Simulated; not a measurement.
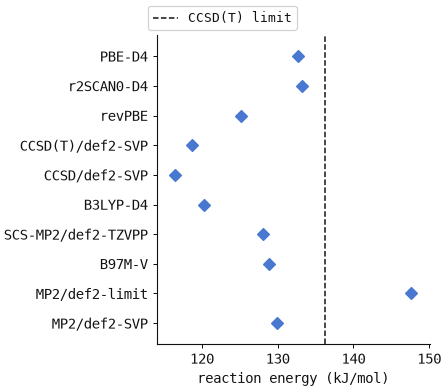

Electronic reaction energy of CH₅B₂F (BCBF) + HF (F) → CH₃BF₂ (FBCF) + BH₃ (B) (SMILES in brackets) at several levels (functionals in def2-TZVPP unless a basis is named), isolated molecules at PBE0-D4 triple-zeta geometries, minima by their frequencies, no zero-point or thermal terms. The line is frozen-core CCSD(T) at the basis limit (MP2 extrapolated from triple and quadruple zeta, plus CCSD(T) less MP2 in a smaller set). No dispersion term is added to revPBE. The distance of CCSD(T)/def2-SVP, CCSD/def2-SVP, SCS-MP2/def2-TZVPP and MP2/def2-SVP to the limit includes basis error. The limit lies 5.2 kJ/mol from CCSD(T)/def2-TZVPP, so the line itself is uncertain by a part of that.

What do zero-point energy and temperature add?

Answer. Zero-point change −2.9 kJ/mol; at 298.15 K and 1 bar the CCSD(T) limit plus thermal terms gives an enthalpy of reaction of 132.1 and a free energy of 132.9 kJ/mol (harmonic PBE0-D4 modes, ideal gas).

Give the values.

Answer.
```tsv
level	kJ/mol	less CCSD(T) limit
PBE-D4	132.6	−3.6
r2SCAN0-D4	133.2	−3.1
revPBE	125.2	−11.0
CCSD(T)/def2-SVP	118.7	−17.5
CCSD/def2-SVP	116.5	−19.7
B3LYP-D4	120.3	−15.9
SCS-MP2/def2-TZVPP	128.0	−8.2
B97M-V	128.9	−7.4
MP2/def2-limit	147.6	11.4
MP2/def2-SVP	129.9	−6.3
CCSD(T) limit	136.2	0.0
```

Known limits of this run: one conformer of each flexible molecule.
